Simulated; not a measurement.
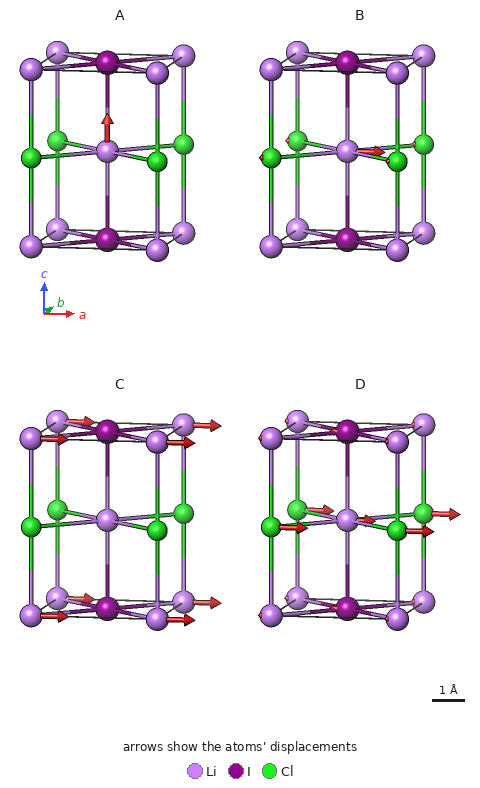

Four optical modes of crystalline Li2ICl (a generated structure) at the zone centre, in no order (one member of each degenerate set). The red arrows are the displacements of the atoms (eigenvector over the root of the mass), of arbitrary overall length and sign. Style: ball-and-stick. Shown: the cell of the calculation, slightly off an axis.

Level of theory: DFT PBE, scalar-relativistic, plane waves, PAW. Settings: plane-wave cutoff 420 eV; k-point mesh 6 × 6 × 4; occupations fixed; no spin polarisation.

Frequencies are those without the non-analytic (LO–TO) term.

Q: Order them from the lowest to the highest frequency (imaginary ones first).

A: B (169i cm⁻¹), D (83 cm⁻¹), C (240 cm⁻¹), A (303 cm⁻¹). B, E_u: The Li (1a) atoms stay at rest; the I atoms hardly move; the Li (1d) sublattice moves against the Cl sublattice, along a; the kinetic energy is shared as Li 90 %, Cl 10 %. D, E_u: The Cl and Li (1d) sublattices move against the I and Li (1a) sublattices, along a; it mainly bends the I–Li, Cl–Li bonds; the kinetic energy is shared as Cl 70 %, I 24 %, Li 6 %. C, E_u: The Li (1d) and I and Cl atoms hardly move; the Li (1a) sublattice moves as a whole against them, along a; the kinetic energy is shared as Li 96 %, I 4 %. A, A₂u: The Li (1a) and I and Cl atoms hardly move; the Li (1d) sublattice moves as a whole against them, along c; it stretches the shortest I–Li bonds (2.80 Å); the kinetic energy is shared as Li 96 %, I 4 %. Not drawn: 1 imaginary level (173i cm⁻¹), so the structure is unstable.

The PBE phonon run behind this took 1.8 min on one thread (processor not recorded). The program was a development build.
